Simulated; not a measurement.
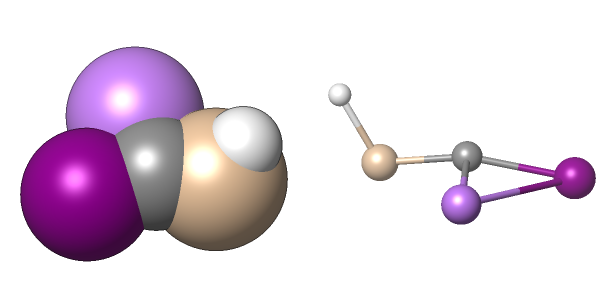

The same structure drawn twice, from different directions. Colours: lithium purple, silicon light orange, carbon grey, iodine pink, hydrogen white.

State: charge +1, singlet. The geometry was computed by an optimisation with PBE0-D4/def2-TZVP. No frequency run is at hand to confirm it as a minimum.

> Which formula does it have?

CHILiSi(+), 5 atoms: 1 carbon, 1 hydrogen, 1 iodine, 1 lithium and 1 silicon.

> What is the point group of this geometry?

C1.

> How many atoms are distinct by symmetry?

5: 1 Li, 1 Si, 1 C, 1 I, 1 H.

Timing: the PBE0-D4/def2-TZVP run behind this (5 atoms in its input) took 23 s (wall time) on 2 threads of Arm Neoverse V1. The host was shared, so the time is rough. The program was a development build.
